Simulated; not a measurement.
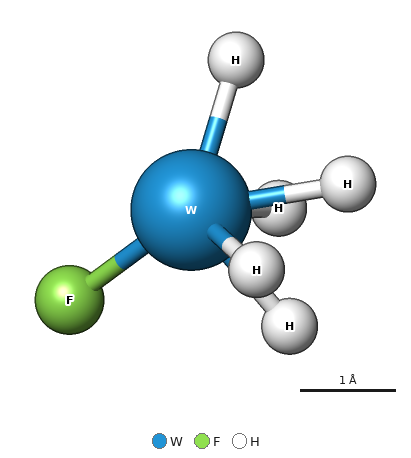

*The input geometry (ball-and-stick view, seen at a tilt). Sticks mark near contacts.*

Bond lengths as drawn: F–W 1.89 Å and H–W 1.64 to 1.70 Å.

**Molecular dynamics of WH₅F (part 1 of 2)**

- system: WH₅F
- method: RKS PBE0/def2-SVP

It belongs to a series of runs on one base structure; here: dynamics from the start.

Input file:
```yaml
crystal:
  periodic: [false, false, false]
  atoms:
    - { symbol: W, position_ang: [0.299223, 0.30241, 0.384534] }
    - { symbol: F, position_ang: [-0.264002, -0.263388, 2.093648] }
    - { symbol: H, position_ang: [1.619931, -0.396776, -0.415871] }
    - { symbol: H, position_ang: [-0.424988, 1.610078, -0.414407] }
    - { symbol: H, position_ang: [-1.208689, -0.083676, -0.136415] }
    - { symbol: H, position_ang: [-0.070589, -1.212593, -0.128321] }
    - { symbol: H, position_ang: [0.049114, 0.043945, -1.253167] }
basis:
  gaussian: { orbitals: def2-SVP }
hamiltonian:
  xc: pbe0
md:
  timestep: 1.0
  n_steps: 100
  ensemble: nvt_langevin
  temperature: 200.0
  initial_velocities: maxwell_boltzmann
  seed: 399506
  friction: 0.005
```

Machine: 1 thread of Arm Neoverse V1, 24 GiB of memory available, shared host.

Run as:
```bash
dft run input.yaml --threads 1 --pin off --max-ram 2048MiB --backend cpu --events-out ev --progress --plain --runs-dir out
```

Output:
```
Engine: dft, aarch64-unknown-linux-gnu
Functional definition: PBE0
  parameter a = 0.25
  parameter kappa = 0.804
  parameter beta = 0.06672455060314922
  exchange = (1 - a)*pbe_x(kappa = kappa, mu = beta*pi^2/3) + a*exact_x
  correlation = pbe_c(beta = beta)
769 factors; integrals over basis functions are off by at most 3.8e-4 eV
mean field evaluation 1: about -4614.3294 eV, gradient 3.6e1 eV
mean field evaluation 2: about -4607.8728 eV, gradient 7.0e1 eV
mean field evaluation 4: about -4616.8098 eV, gradient 2.2e0 eV
mean field evaluation 8: about -4616.8210 eV, gradient 2.9e-1 eV
mean field evaluation 16: about -4616.8212 eV, gradient 2.1e-5 eV
mean field -4616.82117410 eV, -169.6650487545 hartree, gradient 2.1e-5 eV, S^2 0.000000; 0 other end points of the search recorded, 0 dependent functions left out
the calculation of the forces begins
reference -4616.82121414 eV, -169.6650502260 hartree; 14, 14 occupied and 57, 57 virtual orbitals, 769 factors
md step     0: t =     0.00 fs  T =   171.4 K  F+E_penalty+E_count = -4616.82117410 eV  E_kin = 0.155112 eV  (28 SCF iters)
these checks for a lower state are left out or cut short: starts, cluster_reference, orbital_swaps, neighbouring_geometries, increment
769 factors; integrals over basis functions are off by at most 4.1e-4 eV
mean field -4616.81413880 eV, -169.6647902118 hartree, gradient 1.9e-5 eV, S^2 0.000000; 0 other end points of the search recorded, 0 dependent functions left out
the calculation of the forces begins
reference -4616.81417895 eV, -169.6647916873 hartree; 14, 14 occupied and 57, 57 virtual orbitals, 769 factors
md step     1: t =     1.00 fs  T =   168.1 K  F+E_penalty+E_count = -4616.81413880 eV  E_kin = 0.152109 eV  (31 SCF iters)
[... from here on the SCF iterations and repeated set-up lines of each step are left out, up to the last step ...]
md step     2: t =     2.00 fs  T =   155.0 K  F+E_penalty+E_count = -4616.79637218 eV  E_kin = 0.140282 eV  (31 SCF iters)
md step     3: t =     3.00 fs  T =   137.0 K  F+E_penalty+E_count = -4616.77618923 eV  E_kin = 0.123964 eV  (30 SCF iters)
md step     4: t =     4.00 fs  T =   115.0 K  F+E_penalty+E_count = -4616.76105014 eV  E_kin = 0.104010 eV  (29 SCF iters)
md step     5: t =     5.00 fs  T =   106.2 K  F+E_penalty+E_count = -4616.75559330 eV  E_kin = 0.096126 eV  (28 SCF iters)
md step     6: t =     6.00 fs  T =   109.9 K  F+E_penalty+E_count = -4616.76080432 eV  E_kin = 0.099418 eV  (29 SCF iters)
md step     7: t =     7.00 fs  T =   125.3 K  F+E_penalty+E_count = -4616.77104428 eV  E_kin = 0.113330 eV  (31 SCF iters)
md step     8: t =     8.00 fs  T =   128.1 K  F+E_penalty+E_count = -4616.77659118 eV  E_kin = 0.115875 eV  (31 SCF iters)
md step     9: t =     9.00 fs  T =   125.1 K  F+E_penalty+E_count = -4616.77106457 eV  E_kin = 0.113233 eV  (30 SCF iters)
md step    10: t =    10.00 fs  T =   103.9 K  F+E_penalty+E_count = -4616.75559590 eV  E_kin = 0.094041 eV  (30 SCF iters)
md step    11: t =    11.00 fs  T =    79.7 K  F+E_penalty+E_count = -4616.73952016 eV  E_kin = 0.072109 eV  (29 SCF iters)
md step    12: t =    12.00 fs  T =    74.4 K  F+E_penalty+E_count = -4616.73370808 eV  E_kin = 0.067350 eV  (27 SCF iters)
md step    13: t =    13.00 fs  T =    90.0 K  F+E_penalty+E_count = -4616.74473639 eV  E_kin = 0.081439 eV  (29 SCF iters)
md step    14: t =    14.00 fs  T =   112.9 K  F+E_penalty+E_count = -4616.76766243 eV  E_kin = 0.102199 eV  (30 SCF iters)
md step    15: t =    15.00 fs  T =   131.2 K  F+E_penalty+E_count = -4616.78835739 eV  E_kin = 0.118741 eV  (31 SCF iters)
md step    16: t =    16.00 fs  T =   144.1 K  F+E_penalty+E_count = -4616.79661117 eV  E_kin = 0.130372 eV  (30 SCF iters)
md step    17: t =    17.00 fs  T =   142.3 K  F+E_penalty+E_count = -4616.78971767 eV  E_kin = 0.128772 eV  (30 SCF iters)
md step    18: t =    18.00 fs  T =   119.3 K  F+E_penalty+E_count = -4616.77513299 eV  E_kin = 0.107904 eV  (28 SCF iters)
md step    19: t =    19.00 fs  T =   112.4 K  F+E_penalty+E_count = -4616.76369274 eV  E_kin = 0.101676 eV  (28 SCF iters)
md step    20: t =    20.00 fs  T =   119.8 K  F+E_penalty+E_count = -4616.76144842 eV  E_kin = 0.108353 eV  (28 SCF iters)
md step    21: t =    21.00 fs  T =   129.6 K  F+E_penalty+E_count = -4616.77022966 eV  E_kin = 0.117264 eV  (28 SCF iters)
md step    22: t =    22.00 fs  T =   147.2 K  F+E_penalty+E_count = -4616.79101413 eV  E_kin = 0.133178 eV  (29 SCF iters)
md step    23: t =    23.00 fs  T =   166.7 K  F+E_penalty+E_count = -4616.81817185 eV  E_kin = 0.150847 eV  (30 SCF iters)
md step    24: t =    24.00 fs  T =   204.4 K  F+E_penalty+E_count = -4616.84230206 eV  E_kin = 0.184942 eV  (31 SCF iters)
md step    25: t =    25.00 fs  T =   207.4 K  F+E_penalty+E_count = -4616.85591854 eV  E_kin = 0.187639 eV  (32 SCF iters)
md step    26: t =    26.00 fs  T =   214.0 K  F+E_penalty+E_count = -4616.85925007 eV  E_kin = 0.193675 eV  (32 SCF iters)
md step    27: t =    27.00 fs  T =   206.9 K  F+E_penalty+E_count = -4616.86421919 eV  E_kin = 0.187251 eV  (30 SCF iters)
md step    28: t =    28.00 fs  T =   230.2 K  F+E_penalty+E_count = -4616.88627004 eV  E_kin = 0.208315 eV  (32 SCF iters)
md step    29: t =    29.00 fs  T =   278.7 K  F+E_penalty+E_count = -4616.92950800 eV  E_kin = 0.252218 eV  (32 SCF iters)
md step    30: t =    30.00 fs  T =   343.4 K  F+E_penalty+E_count = -4616.98764179 eV  E_kin = 0.310708 eV  (30 SCF iters)
md step    31: t =    31.00 fs  T =   400.3 K  F+E_penalty+E_count = -4617.04785045 eV  E_kin = 0.362213 eV  (31 SCF iters)
md step    32: t =    32.00 fs  T =   456.5 K  F+E_penalty+E_count = -4617.09583606 eV  E_kin = 0.413060 eV  (31 SCF iters)
md step    33: t =    33.00 fs  T =   498.3 K  F+E_penalty+E_count = -4617.12427328 eV  E_kin = 0.450839 eV  (32 SCF iters)
md step    34: t =    34.00 fs  T =   486.1 K  F+E_penalty+E_count = -4617.13657979 eV  E_kin = 0.439856 eV  (32 SCF iters)
md step    35: t =    35.00 fs  T =   497.9 K  F+E_penalty+E_count = -4617.14675045 eV  E_kin = 0.450501 eV  (30 SCF iters)
md step    36: t =    36.00 fs  T =   499.0 K  F+E_penalty+E_count = -4617.16810577 eV  E_kin = 0.451481 eV  (30 SCF iters)
md step    37: t =    37.00 fs  T =   507.4 K  F+E_penalty+E_count = -4617.20053478 eV  E_kin = 0.459135 eV  (27 SCF iters)
md step    38: t =    38.00 fs  T =   527.8 K  F+E_penalty+E_count = -4617.23669429 eV  E_kin = 0.477609 eV  (31 SCF iters)
md step    39: t =    39.00 fs  T =   555.7 K  F+E_penalty+E_count = -4617.26708878 eV  E_kin = 0.502794 eV  (31 SCF iters)
md step    40: t =    40.00 fs  T =   584.0 K  F+E_penalty+E_count = -4617.27827897 eV  E_kin = 0.528390 eV  (31 SCF iters)
md step    41: t =    41.00 fs  T =   567.6 K  F+E_penalty+E_count = -4617.26135312 eV  E_kin = 0.513549 eV  (31 SCF iters)
md step    42: t =    42.00 fs  T =   530.4 K  F+E_penalty+E_count = -4617.21911291 eV  E_kin = 0.479874 eV  (32 SCF iters)
md step    43: t =    43.00 fs  T =   486.8 K  F+E_penalty+E_count = -4617.16780930 eV  E_kin = 0.440489 eV  (31 SCF iters)
md step    44: t =    44.00 fs  T =   451.9 K  F+E_penalty+E_count = -4617.12617535 eV  E_kin = 0.408901 eV  (30 SCF iters)
md step    45: t =    45.00 fs  T =   419.3 K  F+E_penalty+E_count = -4617.10976303 eV  E_kin = 0.379407 eV  (29 SCF iters)
md step    46: t =    46.00 fs  T =   437.7 K  F+E_penalty+E_count = -4617.12308589 eV  E_kin = 0.396079 eV  (30 SCF iters)
md step    47: t =    47.00 fs  T =   457.0 K  F+E_penalty+E_count = -4617.14799304 eV  E_kin = 0.413483 eV  (31 SCF iters)
md step    48: t =    48.00 fs  T =   458.5 K  F+E_penalty+E_count = -4617.16399286 eV  E_kin = 0.414899 eV  (31 SCF iters)
md step    49: t =    49.00 fs  T =   474.9 K  F+E_penalty+E_count = -4617.16729682 eV  E_kin = 0.429659 eV  (31 SCF iters)
md step    50: t =    50.00 fs  T =   463.4 K  F+E_penalty+E_count = -4617.16142526 eV  E_kin = 0.419326 eV  (30 SCF iters)
md step    51: t =    51.00 fs  T =   451.9 K  F+E_penalty+E_count = -4617.15575723 eV  E_kin = 0.408908 eV  (30 SCF iters)
md step    52: t =    52.00 fs  T =   454.9 K  F+E_penalty+E_count = -4617.15784818 eV  E_kin = 0.411593 eV  (31 SCF iters)
md step    53: t =    53.00 fs  T =   471.0 K  F+E_penalty+E_count = -4617.17141335 eV  E_kin = 0.426196 eV  (30 SCF iters)
md step    54: t =    54.00 fs  T =   499.0 K  F+E_penalty+E_count = -4617.19315688 eV  E_kin = 0.451543 eV  (29 SCF iters)
md step    55: t =    55.00 fs  T =   523.8 K  F+E_penalty+E_count = -4617.21304212 eV  E_kin = 0.473928 eV  (27 SCF iters)
md step    56: t =    56.00 fs  T =   523.2 K  F+E_penalty+E_count = -4617.21763657 eV  E_kin = 0.473438 eV  (30 SCF iters)
md step    57: t =    57.00 fs  T =   488.7 K  F+E_penalty+E_count = -4617.20133484 eV  E_kin = 0.442182 eV  (32 SCF iters)
md step    58: t =    58.00 fs  T =   435.1 K  F+E_penalty+E_count = -4617.16752585 eV  E_kin = 0.393702 eV  (31 SCF iters)
md step    59: t =    59.00 fs  T =   414.7 K  F+E_penalty+E_count = -4617.12985663 eV  E_kin = 0.375206 eV  (30 SCF iters)
md step    60: t =    60.00 fs  T =   361.5 K  F+E_penalty+E_count = -4617.10675933 eV  E_kin = 0.327094 eV  (33 SCF iters)
md step    61: t =    61.00 fs  T =   356.1 K  F+E_penalty+E_count = -4617.10805223 eV  E_kin = 0.322233 eV  (31 SCF iters)
md step    62: t =    62.00 fs  T =   389.7 K  F+E_penalty+E_count = -4617.13231277 eV  E_kin = 0.352597 eV  (32 SCF iters)
md step    63: t =    63.00 fs  T =   437.5 K  F+E_penalty+E_count = -4617.16989228 eV  E_kin = 0.395891 eV  (32 SCF iters)
md step    64: t =    64.00 fs  T =   495.9 K  F+E_penalty+E_count = -4617.21432381 eV  E_kin = 0.448700 eV  (32 SCF iters)
md step    65: t =    65.00 fs  T =   548.2 K  F+E_penalty+E_count = -4617.26147690 eV  E_kin = 0.495980 eV  (31 SCF iters)
md step    66: t =    66.00 fs  T =   595.1 K  F+E_penalty+E_count = -4617.31189106 eV  E_kin = 0.538486 eV  (31 SCF iters)
md step    67: t =    67.00 fs  T =   658.9 K  F+E_penalty+E_count = -4617.36945377 eV  E_kin = 0.596176 eV  (30 SCF iters)
md step    68: t =    68.00 fs  T =   719.7 K  F+E_penalty+E_count = -4617.43474280 eV  E_kin = 0.651204 eV  (31 SCF iters)
md step    69: t =    69.00 fs  T =   813.0 K  F+E_penalty+E_count = -4617.50623626 eV  E_kin = 0.735655 eV  (32 SCF iters)
md step    70: t =    70.00 fs  T =   885.0 K  F+E_penalty+E_count = -4617.57603284 eV  E_kin = 0.800794 eV  (31 SCF iters)
md step    71: t =    71.00 fs  T =   959.6 K  F+E_penalty+E_count = -4617.63424707 eV  E_kin = 0.868242 eV  (31 SCF iters)
md step    72: t =    72.00 fs  T =   988.4 K  F+E_penalty+E_count = -4617.66999397 eV  E_kin = 0.894326 eV  (29 SCF iters)
md step    73: t =    73.00 fs  T =   979.5 K  F+E_penalty+E_count = -4617.67426215 eV  E_kin = 0.886296 eV  (27 SCF iters)
md step    74: t =    74.00 fs  T =   943.4 K  F+E_penalty+E_count = -4617.63968034 eV  E_kin = 0.853604 eV  (31 SCF iters)
md step    75: t =    75.00 fs  T =   825.1 K  F+E_penalty+E_count = -4617.56774975 eV  E_kin = 0.746609 eV  (30 SCF iters)
md step    76: t =    76.00 fs  T =   732.5 K  F+E_penalty+E_count = -4617.47794537 eV  E_kin = 0.662817 eV  (30 SCF iters)
md step    77: t =    77.00 fs  T =   613.2 K  F+E_penalty+E_count = -4617.39442370 eV  E_kin = 0.554802 eV  (30 SCF iters)
md step    78: t =    78.00 fs  T =   563.9 K  F+E_penalty+E_count = -4617.33340330 eV  E_kin = 0.510207 eV  (30 SCF iters)
md step    79: t =    79.00 fs  T =   533.2 K  F+E_penalty+E_count = -4617.29387551 eV  E_kin = 0.482435 eV  (32 SCF iters)
md step    80: t =    80.00 fs  T =   486.4 K  F+E_penalty+E_count = -4617.26565610 eV  E_kin = 0.440090 eV  (32 SCF iters)
md step    81: t =    81.00 fs  T =   440.5 K  F+E_penalty+E_count = -4617.24201221 eV  E_kin = 0.398570 eV  (32 SCF iters)
md step    82: t =    82.00 fs  T =   429.0 K  F+E_penalty+E_count = -4617.22375129 eV  E_kin = 0.388155 eV  (33 SCF iters)
md step    83: t =    83.00 fs  T =   434.0 K  F+E_penalty+E_count = -4617.21859633 eV  E_kin = 0.392674 eV  (33 SCF iters)
md step    84: t =    84.00 fs  T =   464.6 K  F+E_penalty+E_count = -4617.23438790 eV  E_kin = 0.420417 eV  (32 SCF iters)
md step    85: t =    85.00 fs  T =   502.0 K  F+E_penalty+E_count = -4617.27423108 eV  E_kin = 0.454216 eV  (31 SCF iters)
md step    86: t =    86.00 fs  T =   550.7 K  F+E_penalty+E_count = -4617.33760906 eV  E_kin = 0.498251 eV  (31 SCF iters)
md step    87: t =    87.00 fs  T =   628.6 K  F+E_penalty+E_count = -4617.41703269 eV  E_kin = 0.568769 eV  (32 SCF iters)
md step    88: t =    88.00 fs  T =   671.0 K  F+E_penalty+E_count = -4617.49740844 eV  E_kin = 0.607148 eV  (31 SCF iters)
md step    89: t =    89.00 fs  T =   735.3 K  F+E_penalty+E_count = -4617.56184528 eV  E_kin = 0.665325 eV  (31 SCF iters)
md step    90: t =    90.00 fs  T =   778.8 K  F+E_penalty+E_count = -4617.59415691 eV  E_kin = 0.704665 eV  (30 SCF iters)
md step    91: t =    91.00 fs  T =   764.6 K  F+E_penalty+E_count = -4617.58739649 eV  E_kin = 0.691785 eV  (26 SCF iters)
md step    92: t =    92.00 fs  T =   699.5 K  F+E_penalty+E_count = -4617.55452859 eV  E_kin = 0.632883 eV  (30 SCF iters)
md step    93: t =    93.00 fs  T =   675.2 K  F+E_penalty+E_count = -4617.51974779 eV  E_kin = 0.610947 eV  (29 SCF iters)
md step    94: t =    94.00 fs  T =   658.4 K  F+E_penalty+E_count = -4617.49737369 eV  E_kin = 0.595733 eV  (30 SCF iters)
md step    95: t =    95.00 fs  T =   628.9 K  F+E_penalty+E_count = -4617.48368997 eV  E_kin = 0.569070 eV  (30 SCF iters)
md step    96: t =    96.00 fs  T =   624.7 K  F+E_penalty+E_count = -4617.46620972 eV  E_kin = 0.565198 eV  (30 SCF iters)
md step    97: t =    97.00 fs  T =   590.2 K  F+E_penalty+E_count = -4617.43594477 eV  E_kin = 0.533996 eV  (30 SCF iters)
md step    98: t =    98.00 fs  T =   559.6 K  F+E_penalty+E_count = -4617.39331803 eV  E_kin = 0.506343 eV  (30 SCF iters)
md step    99: t =    99.00 fs  T =   512.2 K  F+E_penalty+E_count = -4617.34651777 eV  E_kin = 0.463434 eV  (30 SCF iters)
these checks for a lower state are left out or cut short: starts, cluster_reference, orbital_swaps, neighbouring_geometries, increment
769 factors; integrals over basis functions are off by at most 5.4e-4 eV
mean field -4617.30476608 eV, -169.6828204320 hartree, gradient 1.2e-5 eV, S^2 0.000000; 0 other end points of the search recorded, 0 dependent functions left out
the calculation of the forces begins
reference -4617.30480713 eV, -169.6828219405 hartree; 14, 14 occupied and 57, 57 virtual orbitals, 769 factors
769 factors; integrals over basis functions are off by at most 5.4e-4 eV
mean field evaluation 800: about -4617.3048 eV, gradient 2.9e-5 eV
mean field -4617.30476608 eV, -169.6828204320 hartree, gradient 1.2e-5 eV, S^2 0.000000; 1 other end points of the search recorded, 0 dependent functions left out
the calculation of the forces begins
reference -4617.30480713 eV, -169.6828219405 hartree; 14, 14 occupied and 57, 57 virtual orbitals, 769 factors
md step   100: t =   100.00 fs  T =   454.0 K  F+E_penalty+E_count = -4617.30476608 eV  E_kin = 0.410786 eV  (27 SCF iters)
```

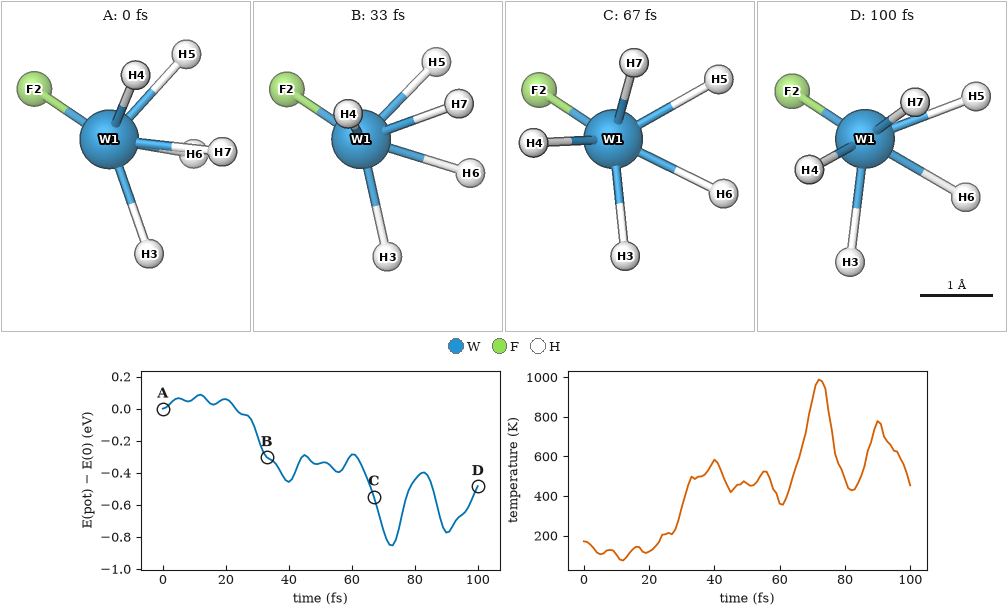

*Frames of the molecular dynamics (ball-and-stick, seen at a tilt) above the curves, on which the letters mark them.*

The trajectory kept here has 101 frames over 100 fs. The temperature starts at 171 K, ranges from 74 to 988 K and averages 596 K over the second half. The potential energy ends 0.484 eV below its first value. After an unweighted best fit of the last frame on the first, the root-mean-square displacement is 0.73 Å, and H7 has moved furthest (1.23 Å).

```
Total energy: -4617.30480713 eV, -169.6828219405 hartree
Atom 0 at     0.236385     0.255258     0.359170 Å, force     2.781973     0.220770    -2.606525 eV/Å
Atom 1 at    -0.197974    -0.009226     2.094983 Å, force    -1.019997     0.088030     1.018961 eV/Å
Atom 2 at     1.983701     0.269408     0.411956 Å, force    -1.021371     0.213091    -0.184771 eV/Å
Atom 3 at     0.587107     1.889371    -0.179633 Å, force    -0.005746    -0.917977     0.425765 eV/Å
Atom 4 at    -0.494882    -0.826624    -0.673051 Å, force    -0.334239     0.077490    -0.070456 eV/Å
Atom 5 at     0.965997    -1.084013    -0.409613 Å, force     0.054635     0.366429     0.510595 eV/Å
Atom 6 at    -0.485445     0.863727    -1.116889 Å, force    -0.455255    -0.047833     0.906432 eV/Å
Dipole moment:    -0.144856    -0.055297     0.074372 e Å
```

The PBE0/def2-SVP dynamics run behind this (7 atoms in its input) needed 4.5 min of wall time on one thread of Arm Neoverse V1. The machine was shared with other jobs. The program was a development build.
